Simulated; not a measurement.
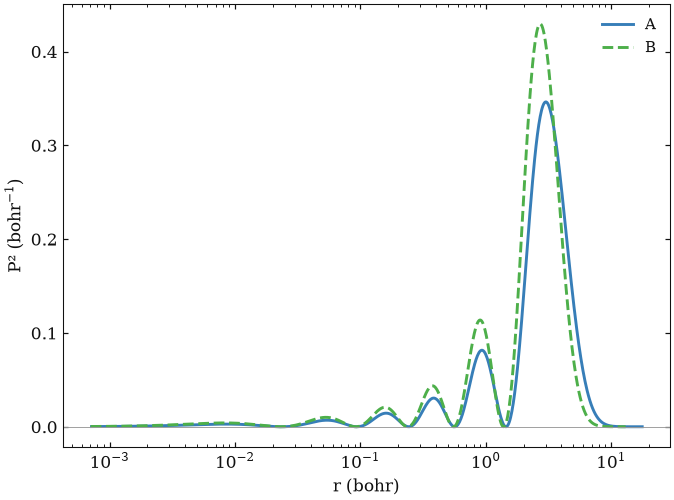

Two nuclei with the same 70 electrons, [Xe] 4f14 6s2, were computed: Lu⁺; Yb. Level of theory: scalar-relativistic Kohn-Sham, LB94 model potential, spin-unpolarised, spherical densities, finite nucleus. Computed with the in-house radial solver.

The plot shows P² of the 6s orbital in both runs (large components where relativistic).

Assign A and B.

Answer. A is Yb (⟨r⟩ = 3.63 bohr, eigenvalue −7.08 eV); B is Lu⁺ (⟨r⟩ = 3.11 bohr, eigenvalue −15.2 eV). The larger nuclear charge pulls the orbital in.

Cost: of two timed runs behind this, the shorter took 6.2 s of wall time and the longer 13 s, on one thread (processor not recorded).
